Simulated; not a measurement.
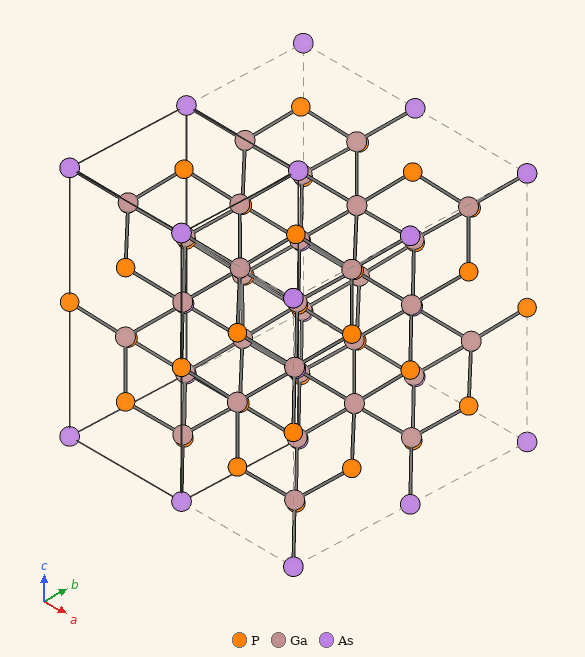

Figure: ball-and-stick view from a general direction. The solid box is one conventional unit cell, and 2×2×1 cells are shown.

Ga4AsP3, space group I-42m (No. 121), a = 5.50 Å, b = 5.50 Å, c = 11.01 Å, α = 90.00°, β = 90.00°, γ = 90.00°.

The calculation used difference of finished runs, DFT, HSE06, plane waves, PAW, with wavefunction cutoff 420 eV.

Question: Predict the gap.

Answer: A semiconductor at this level, with a gap of 2.07 eV.

Its origin is a structure type filled with these elements by a generator (whether the compound takes this form wasn't checked). Earlier steps of the study may have refined or changed the cell and positions. A calculation with the program used it as input.
